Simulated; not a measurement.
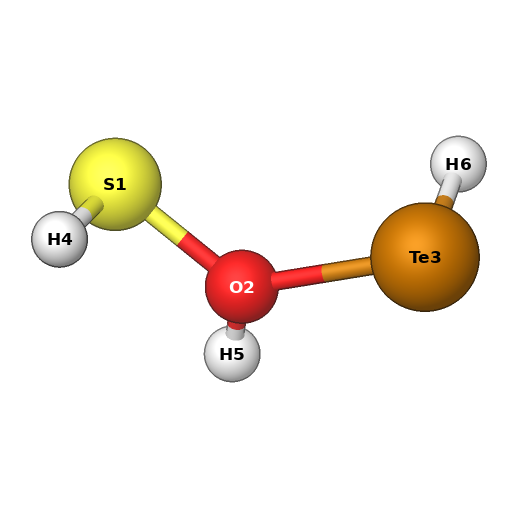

Numbered structure. The species has charge +1 and is a spin singlet. Computed geometry: PBE0-D4/def2-TZVP optimisation. No frequency run is at hand to confirm it as a minimum.

**What is the geometry at Te3?**

Te3 has 2 neighbours (O2 at 2.10, H6 at 1.66 Å); the arrangement is bent.

**Describe the coordination of atom 1.**

S1 has 2 neighbours (O2 at 1.72, H4 at 1.35 Å); the arrangement is bent.

The PBE0-D4/def2-TZVP relaxation behind this (6 atoms in its input) took 21 s of wall time on 2 threads of Arm Neoverse V2. The host was shared, so the time is rough. The program was a development build.
